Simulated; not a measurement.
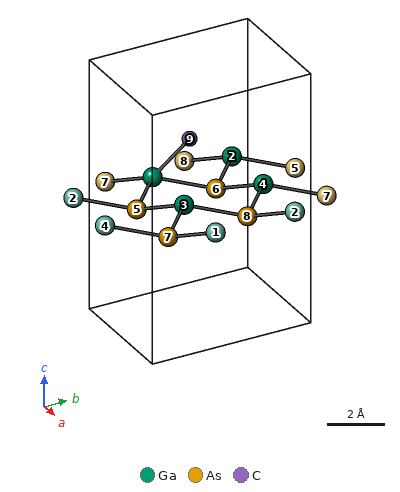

Fig. 1: The structure as given in the input (ball-and-stick view of the cell of the calculation, with the vacuum cut short, seen slightly off an axis; neighbours outside the cell are drawn fainter; atoms are numbered from 1 in the order of the input).

**Ga4As4C: geometry relaxation (part 1 of 2)**

The run: geometry relaxation of Ga4As4C (slab, 9 atoms in the cell). Method and program: DFT PBE+D3(BJ), scalar-relativistic, plane waves, PAW, PAW set soft_1.

The run did not end well. The input holds or restrains some coordinates. Figures and captions count atoms from 1; the log counts them from 0 in places.

## The input
```yaml
crystal:
  lattice:
    - [8.0483014919, 0.0, 0.0]
    - [-4.0241507459, 6.9700335493, 0.0]
    - [0.0, 0.0, 16.0876032402]
  atoms:
    - { symbol: Ga, position: [0.1666666667, 0.3333333333, 0.2851638726] }
    - { symbol: Ga, position: [0.1666666667, 0.8333333333, 0.2851638726] }
    - { symbol: Ga, position: [0.6666666667, 0.3333333333, 0.2851638726] }
    - { symbol: Ga, position: [0.6666666667, 0.8333333333, 0.2851638726] }
    - { symbol: As, position: [0.3333333333, 0.1666666667, 0.248638653] }
    - { symbol: As, position: [0.3333333333, 0.6666666667, 0.248638653] }
    - { symbol: As, position: [0.8333333333, 0.1666666667, 0.248638653] }
    - { symbol: As, position: [0.8333333333, 0.6666666667, 0.248638653] }
    - { symbol: C, position: [0.3333333333, 0.5, 0.3773308798], spin: 2.0 }
basis:
  ecutwfc: 420
kpoints:
  mp_grid: { grid: [6, 6, 1] }
hamiltonian:
  xc: pbe
  pseudopotentials: { kind: paw, paw: { folder: soft_1 } }
  dispersion: d3bj
scf:
  occupations: { method: gaussian, width: 0.05 }
output:
  forces: true
  eigenvalues: true
  populations: true
magnetization:
  spin_polarized: true
relax:
  adjacent_minimum: "off"
  f_tol: 0.025
  max_steps: 16
  constraints: [{ sites: [0, 1, 2, 3, 4, 5, 6, 7] }, { sites: [8], fix: xy }]
efield:
  axis: 3
  dipole_correction: true
  ramp_width: 0.04
```

Launch command:
```bash
dft run input.yaml --threads 2 --pin off --max-ram 6144MiB --backend cpu --events-out ev --progress --plain --runs-dir out
```

## Log
```
Engine: dft, aarch64-unknown-linux-gnu
Pseudopotentials: kind: paw
Pseudopotential: Ga, paw, valence charge 13, recommended cutoff 420 eV (normal), [file]
Pseudopotential: As, paw, valence charge 15, recommended cutoff 420 eV (normal), [file]
Pseudopotential: C, paw, valence charge 4, recommended cutoff 420 eV (normal), [file]
Functional definition: PBE
  parameter kappa = 0.804
  parameter beta = 0.06672455060314922
  exchange = pbe_x(kappa = kappa, mu = beta*pi^2/3)
  correlation = pbe_c(beta = beta)
Crystal: 9 atoms, lattice volume = 902.465 Å³
Basis set: ecut = 420 eV, 17639 PW (Γ), exchange–correlation on 108×108×216 points (8 copies of the dense FFT grid, shifted against one another)
Bands: 71, of which v1, the nominal top of the filled ones, is band 58 counted from 1 (57 counted from 0)
Symmetry: 1 space group operations
k-points: 20 of 36 (time reversal used)
Non-local potential: Ga, projectors of the file, l = 0: 2, l = 1: 2, l = 2: 3, l = 3: 1
Non-local potential: As, projectors of the file, l = 0: 2, l = 1: 2, l = 2: 3, l = 3: 1
Non-local potential: C, projectors of the file, l = 0: 2, l = 1: 2, l = 2: 1
PAW form: soft (Blöchl's): semilocal exchange-correlation on the pseudo side does not see the compensation charge
PAW one-centre angular grid: Ga, 590 points (default); XC on 64 Gauss nodes
PAW one-centre angular grid: As, 590 points (default); XC on 64 Gauss nodes
PAW one-centre angular grid: C, 110 points (default); XC on 64 Gauss nodes
Initial density: superposition of atomic densities (neutral atoms: chi_scale 0, normalization atom)
Starting moments: Σ|m| = 2 μB on 1 of 9 sites
Initial wavefunctions: pseudopotential atomic-orbital guess
Functional: x = pbe(κ = 0.804, μ = 0.2195149727645171), c = pbe(β = 0.06672455060314922)
SCF iter   1: F=—  HF=-34803.910003 eV  |F-HF|=—  |Δ(HF+E_count)|=         —  Δρ=1.09e-2 (↑1.07e-2 ↓1.09e-2)  dr2=6.27e0  dr2_m=9.56e-2  M=2.000 μB ∫|m|=2.338 μB  β_m=0.30  ethr=3.10e-3  p=0.000 e·Å  D=4.27e-6 V/Å  ΔV_dip=-0.00 eV  dr2_dipole=1.17e-2  V_vac-E_F(+/−)=6.36/6.36 eV  ⟨swp⟩=7.0  Hψ=11850  notcnv=0  defer=13
efield: sawtooth ramp at fractional position 0.7930 (placed from the atoms, in the widest stretch of the axis that holds none; the zero of the levels goes with the place), width 0.0400; the density the first Hamiltonian is built on has a dipole p = 0.000 e·Å; the dipole correction subtracts the counter field D = 4.27e-6 V/Å, which shifts the + side's vacuum level by -0.00 eV against the − side's; the planar-averaged density in the ramp window peaks in size at 4.7e-6 e/Å³
preconditioner: auto → Resta (q_TF=auto, 1.938 Å⁻¹)  ε∞=1.7  [insulator: Δε(μ)=0.311 eV  Ē_g=13.077 eV  σ=0.050 eV  W_gap=1.00  n_scr=110 (ndim 8)  ℏωp=10.8 eV  f_vac=0.692  D(μ)=0.00/eV (n_scr^D=0)  ε∞_Penn≈1.7  vacuum switching on, ρ_ref=1.2e-2 e/Å³]
spin=Collinear: Resta preconditioning applied to the charge; magnetization (m = ρ↑ − ρ↓) channel mixes plain (no charge-response kernel on spin).
SCF iter   2: F=—  HF=-34802.853606 eV  |F-HF|=—  |Δ(HF+E_count)|=    1.06e0  Δρ=7.61e-3 (↑7.61e-3 ↓6.14e-3)  dr2=1.64e0  dr2_m=7.63e-2  M=1.960 μB ∫|m|=2.180 μB  β_m=0.30  ethr=3.10e-3  p=-0.080 e·Å  D=-1.61e-2 V/Å  ΔV_dip=0.26 eV  dr2_dipole=5.67e-2  V_vac-E_F(+/−)=5.67/5.41 eV  ⟨swp⟩=3.0  Hψ=4311  notcnv=0  defer=284  κ⁻¹=1.0e0(r=1)
SCF iter   3: F=—  HF=-34802.713159 eV  |F-HF|=—  |Δ(HF+E_count)|=   1.40e-1  Δρ=4.85e-3 (↑4.85e-3 ↓4.73e-3)  dr2=6.28e-1  dr2_m=3.94e-2  M=1.998 μB ∫|m|=2.237 μB  β_m=0.30  ethr=1.42e-3  p=0.060 e·Å  D=1.21e-2 V/Å  ΔV_dip=-0.19 eV  dr2_dipole=1.46e-2  V_vac-E_F(+/−)=5.37/5.56 eV  ⟨swp⟩=3.0  Hψ=3571  notcnv=0  defer=275  κ⁻¹=1.4e-1(r=2)
SCF iter   4: F=—  HF=-34802.667992 eV  |F-HF|=—  |Δ(HF+E_count)|=   4.52e-2  Δρ=3.25e-3 (↑3.25e-3 ↓2.59e-3)  dr2=1.35e-1  dr2_m=2.68e-2  M=1.982 μB ∫|m|=2.193 μB  β_m=0.30  ethr=5.42e-4  p=0.004 e·Å  D=8.97e-4 V/Å  ΔV_dip=-0.01 eV  dr2_dipole=8.36e-5  V_vac-E_F(+/−)=5.11/5.12 eV  ⟨swp⟩=2.8  Hψ=3447  notcnv=0  defer=277  κ⁻¹=1.5e-2(r=3)
SCF iter   5: F=—  HF=-34802.685039 eV  |F-HF|=—  |Δ(HF+E_count)|=   1.70e-2  Δρ=1.61e-3 (↑1.61e-3 ↓1.42e-3)  dr2=1.03e-2  dr2_m=1.58e-2  M=1.984 μB ∫|m|=2.185 μB  β_m=0.30  ethr=1.16e-4  p=-0.017 e·Å  D=-3.50e-3 V/Å  ΔV_dip=0.06 eV  dr2_dipole=1.01e-4  V_vac-E_F(+/−)=4.96/4.90 eV  ⟨swp⟩=2.4  Hψ=3503  notcnv=0  defer=277  κ⁻¹=6.9e-4(r=4)
SCF iter   6: F=—  HF=-34802.698351 eV  |F-HF|=—  |Δ(HF+E_count)|=   1.33e-2  Δρ=1.14e-3 (↑1.14e-3 ↓1.10e-3)  dr2=1.17e-3  dr2_m=1.01e-2  M=1.985 μB ∫|m|=2.176 μB  β_m=0.30  ethr=8.90e-6  p=-0.009 e·Å  D=-1.74e-3 V/Å  ΔV_dip=0.03 eV  dr2_dipole=2.57e-6  V_vac-E_F(+/−)=4.93/4.90 eV  ⟨swp⟩=2.1  Hψ=3721  notcnv=0  defer=275  κ⁻¹=1.3e-4(r=5)
SCF iter   7: F=—  HF=-34802.706174 eV  |F-HF|=—  |Δ(HF+E_count)|=   7.82e-3  Δρ=9.00e-4 (↑9.00e-4 ↓8.89e-4)  dr2=2.18e-4  dr2_m=6.55e-3  M=1.985 μB ∫|m|=2.168 μB  β_m=0.30  ethr=1.01e-6  p=-0.009 e·Å  D=-1.82e-3 V/Å  ΔV_dip=0.03 eV  dr2_dipole=2.25e-6  V_vac-E_F(+/−)=4.93/4.90 eV  ⟨swp⟩=2.2  Hψ=3865  notcnv=0  defer=272  κ⁻¹=1.2e-5(r=6)
SCF iter   8: F=—  HF=-34802.711084 eV  |F-HF|=—  |Δ(HF+E_count)|=   4.91e-3  Δρ=7.31e-4 (↑7.31e-4 ↓7.23e-4)  dr2=3.90e-5  dr2_m=4.36e-3  M=1.985 μB ∫|m|=2.160 μB  β_m=1.20  ethr=1.88e-7  p=-0.007 e·Å  D=-1.48e-3 V/Å  ΔV_dip=0.02 eV  dr2_dipole=3.76e-7  V_vac-E_F(+/−)=4.92/4.90 eV  ⟨swp⟩=2.6  Hψ=5103  notcnv=0  defer=272
Mixer restart at iter 8: flushing history
spin-set hold released at iteration 8 (site moments contracting): the magnetisation degrees of freedom join the quasi-Newton model from the next iteration; the mixer history was flushed
SCF iter   9: F=—  HF=-34802.719591 eV  |F-HF|=—  |Δ(HF+E_count)|=   8.51e-3  Δρ=2.32e-4 (↑2.32e-4 ↓2.21e-4)  dr2=1.06e-4  dr2_m=4.02e-4  M=1.987 μB ∫|m|=2.135 μB  β_m=1.20  ethr=1.35e-8  p=-0.008 e·Å  D=-1.56e-3 V/Å  ΔV_dip=0.03 eV  dr2_dipole=4.22e-6  V_vac-E_F(+/−)=4.93/4.90 eV  ⟨swp⟩=16.6  Hψ=16743  notcnv=0  κ⁻¹=1.0e0(r=1)
density mixer auto → broyden: gapped, with many states about μ (density of states about μ 0.33 of a free-electron gas's, 110 screened modes)
SCF iter  10: F=—  HF=-34802.720541 eV  |F-HF|=—  |Δ(HF+E_count)|=   9.50e-4  Δρ=7.34e-5 (↑7.34e-5 ↓5.72e-5)  dr2=7.05e-5  dr2_m=1.69e-5  M=1.985 μB ∫|m|=2.115 μB  β_m=1.20  ethr=3.36e-8  p=-0.010 e·Å  D=-1.91e-3 V/Å  ΔV_dip=0.03 eV  dr2_dipole=6.58e-8  V_vac-E_F(+/−)=4.93/4.90 eV  ⟨swp⟩=3.0  Hψ=5632  notcnv=0  κ⁻¹=5.6e-2(r=2)
SCF iter  11: F=—  HF=-34802.720666 eV  |F-HF|=—  |Δ(HF+E_count)|=   1.25e-4  Δρ=3.27e-5 (↑2.67e-5 ↓3.27e-5)  dr2=2.86e-5  dr2_m=4.21e-7  M=1.985 μB ∫|m|=2.109 μB  β_m=1.20  ethr=3.36e-8  p=-0.010 e·Å  D=-1.91e-3 V/Å  ΔV_dip=0.03 eV  dr2_dipole=1.05e-6  V_vac-E_F(+/−)=4.93/4.90 eV  ⟨swp⟩=2.2  Hψ=3304  notcnv=0  κ⁻¹=1.5e-2(r=3)
SCF iter  12: F=—  HF=-34802.720731 eV  |F-HF|=—  |Δ(HF+E_count)|=   6.53e-5  Δρ=1.70e-5 (↑1.66e-5 ↓1.70e-5)  dr2=7.59e-6  dr2_m=1.54e-7  M=1.985 μB ∫|m|=2.107 μB  β_m=1.20  ethr=1.35e-8  p=-0.010 e·Å  D=-2.06e-3 V/Å  ΔV_dip=0.03 eV  dr2_dipole=5.01e-8  V_vac-E_F(+/−)=4.93/4.90 eV  ⟨swp⟩=8.6  Hψ=10965  notcnv=0  κ⁻¹=3.3e-3(r=4)
SCF iter  13: F=-34802.720772 eV  HF=-34802.720767 eV  |F-HF|=5.27e-6  |Δ(HF+E_count)|=   3.54e-5  Δρ=5.67e-6 (↑5.12e-6 ↓5.67e-6)  dr2=7.26e-7  dr2_m=2.73e-8  M=1.985 μB ∫|m|=2.107 μB  ethr=6.54e-9  p=-0.010 e·Å  D=-2.08e-3 V/Å  ΔV_dip=0.03 eV  dr2_dipole=6.41e-9  V_vac-E_F(+/−)=4.93/4.90 eV  ⟨swp⟩=6.3  Hψ=9707  notcnv=0
SCF 1 converged in 13 iterations: F = -34802.720772 eV  dr2 = 7.26e-7
  greatest PAW one-centre occupation: 0.999 electrons in one spin orbital (limit 2), on the As atom at site 5 (counted from 0), in its partial waves of l = 2
relax step   1: F+E_penalty+E_count = -34802.72077191 eV  Δ(F+E_penalty+E_count) = +0.000e0 eV  max|allowed force component| = 3.912e-1 eV/Å  Δτ_max = 0.0000 Å  (13 SCF iters, dr2 threshold 1.56e-5 eV, accepted)
Initial density: handed on by an earlier stage of this run
Starting moments: Σ|m| = 2 μB on 1 of 9 sites; this step starts from the density that it was given
Initial wavefunctions: those handed on with the density
iter 1 solved again at ethr=5.31e-6 eV; its pass at ethr=3.10e-3 eV (dr2=6.16e-3 eV) is discarded
```

Cost: the PBE+D3(BJ) relaxation behind this (9 atoms in its input) was stopped at its time limit after 3.8 min of wall time on 2 threads of Arm Neoverse V2, with a peak memory of 2.2 GiB. The host was shared, so the time is rough. The program was a development build.
